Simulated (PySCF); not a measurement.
## Electronic structure of C4H6ClFOSi (SMILES C/C([SiH3])=C(\Cl)C(=O)F) in real space

```xyz
14

C    -1.7706    0.6039   -0.0676
C    -0.3529    0.1763   -0.0175
Si    0.0321   -1.6937    0.0550
C     0.6651    1.0511   -0.0210
Cl    0.4840    2.7848   -0.0825
C     2.0167    0.5480    0.0292
O     2.3364   -0.6045    0.0744
F     2.9785    1.4915    0.0227
H    -1.8735    1.6856   -0.1069
H    -2.2499    0.1619   -0.9403
H    -2.2938    0.2212    0.8078
H    -1.3210   -2.2792    0.0428
H     0.7040   -2.1160   -1.1651
H     0.6440   -2.0312    1.3318
```

Geometry: GFN2-xTB.

The calculation used PBE0/pcSseg-1, SCF density, gas phase, non-relativistic in PySCF 2.14.0.

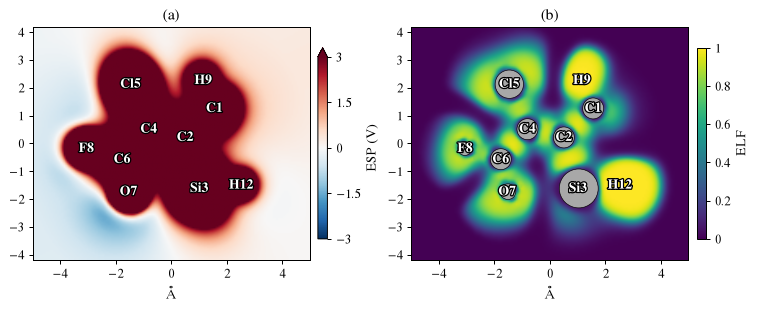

Figure 1. (a) electrostatic potential; (b) electron localisation function on the plane of atoms C1, C2 and C4. Grey discs cover the atomic cores in the ELF map.

What do the fields say about this system?

- Atoms in the plane: C, Si, Cl, O, F and H.
- C–O (1.20 Å): the ELF peaks at about 0.85 between the atoms: a multiple bond.
- C–C (1.34 Å): the ELF peaks at about 0.90 between the atoms; a short, multiple covalent bond.
- C–F (1.35 Å): the ELF peaks at about 0.85 between the atoms; a polar covalent bond.
- C–Cl (1.74 Å): the ELF peaks at about 0.90 between the atoms; a shared electron pair.
- C–Si (1.91 Å): the ELF peaks at about 0.95 between the atoms: a covalent bond.
- The ELF also peaks beside O7, F8 and Cl5, away from the bonds: lone-pair regions.
- In this plane, outside the dense part of the molecule, the potential is most negative (−1.5 V) near O7.

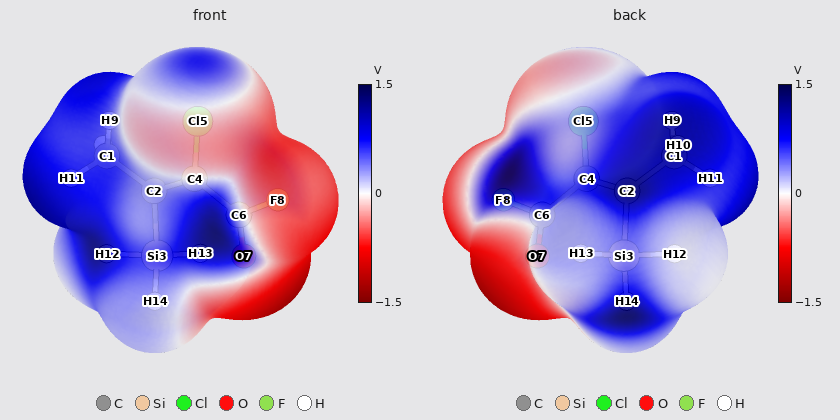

Figure 2. The electrostatic potential painted on the density surface at 0.002 e/bohr³, seen from the front and from behind; red is negative and blue positive.

Describe the electrostatic potential map.

The most negative region (about −1.2 V) lies over O7, the most positive (about +1.4 V) over Si3 and C6. Cl5 shows a σ-hole: about +0.7 V at the tip opposite its bond, against about −0.2 V on its flanks. O7 is a likely acceptor of a hydrogen bond.

Cost: the PBE0/pcSseg-1 NMR shielding run behind this (14 atoms in its input) needed 50 s on one thread of Arm Neoverse N1, with a peak memory of 0.81 GiB. The host was shared, so the time is rough.
